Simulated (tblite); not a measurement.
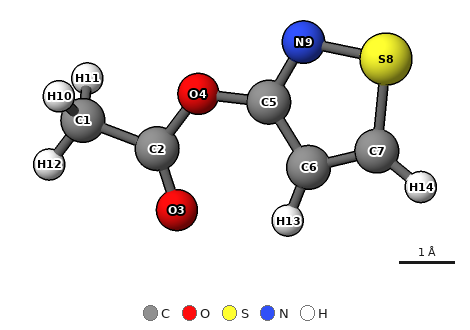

The input geometry (ball-and-stick view, seen at a tilt; atoms are numbered from 1 in the order of the input).

**Run report: C₅H₅NO₂S, nudged elastic band**

- system: C₅H₅NO₂S, SMILES CC(=O)Oc1ccsn1
- method: GFN2-xTB climbing-image nudged elastic band, gas phase (tblite 0.8.0)

It belongs to a series of runs on one base structure; here: H on C replaced by OCOCH3.

Input:
```
{"job": {"kind": "neb", "xc": "GFN2-xTB", "basis": "xTB", "atoms": [5, 4, 3, 1], "turn": 180}, "charge": 0, "multiplicity": 1}
C     -2.748852     0.066690    -0.421837
C     -1.389645    -0.131040     0.187490
O     -1.174784    -0.530176     1.297570
O     -0.442064     0.208353    -0.712147
C      0.895630     0.139695    -0.458583
C      1.545544    -0.114376     0.776040
C      2.893310    -0.075144     0.586089
S      3.240372     0.264910    -1.057379
N      1.678513     0.352687    -1.488330
H     -2.858358     1.101777    -0.735704
H     -2.844917    -0.563844    -1.302446
H     -3.514054    -0.188077     0.304654
H      1.041549    -0.310048     1.702154
H      3.677077    -0.221881     1.300262
```

The first line tells a small driver script what to run in tblite; the rest is the geometry in Å.

Hardware: 1 CPU thread, shared host.

Launch command:
```bash
OMP_NUM_THREADS=1 python <driver script> task.json out
```

What the program printed:
```
image   E - E0 / eV
  0      -0.0000
  1       0.0005
  2       0.0099
  3       0.0396
  4       0.0612
  5       0.0529
  6       0.0381
  7       0.0419
  8       0.0430
```

Results in brief:

```csv
quantity,value
outcome,converged
forward barrier,0.061 eV
wall time,5.4 s
peak memory,0.18 GiB
```

Hardware: one thread of AMD EPYC. The machine was shared with other jobs.
